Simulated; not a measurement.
# Transmission: CN in line between two Ni chains

The transmission of CN in line between two Ni chains, at zero bias (PBE). The grey steps count the channels that the perfect lead has open at each energy, the most that could pass.

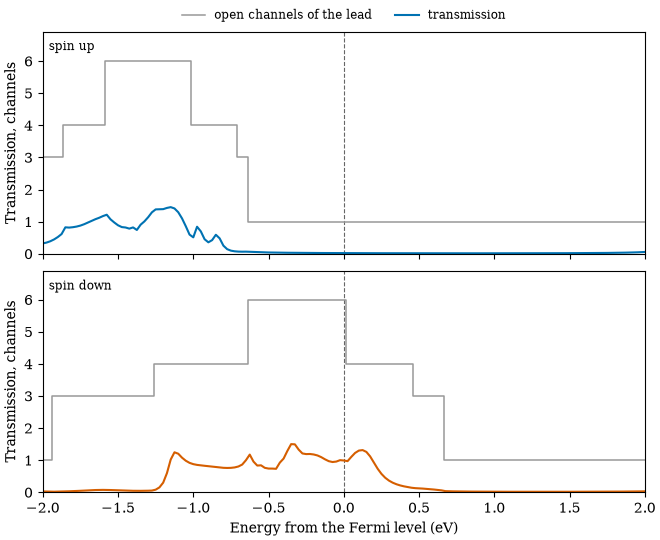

At the Fermi level 0.0214 of one spin-up and 0.992 of six spin-down channels get through, together 0.507 G₀ (G₀ = 2e²/h, both spins of one channel) at low temperature; averaged over the energies that count at 300 K it is 0.517 G₀. Within this window for spin up the smallest share passes near 0.8 eV: 0.015 of one channel. The leads are straight, evenly spaced chains, which a free chain of such atoms needn't be. Between the leads the chain isn't straight: an atom stands 1.0 Å off the axis.

Values given without a source come from calculations.

The run (SCF and transmission, PBE, spin-polarised, Ni16CN, 18 atoms, k-mesh 1×1×2, cutoff 420 eV) took 6 min on 4 threads of Arm Neoverse V1, shared host.
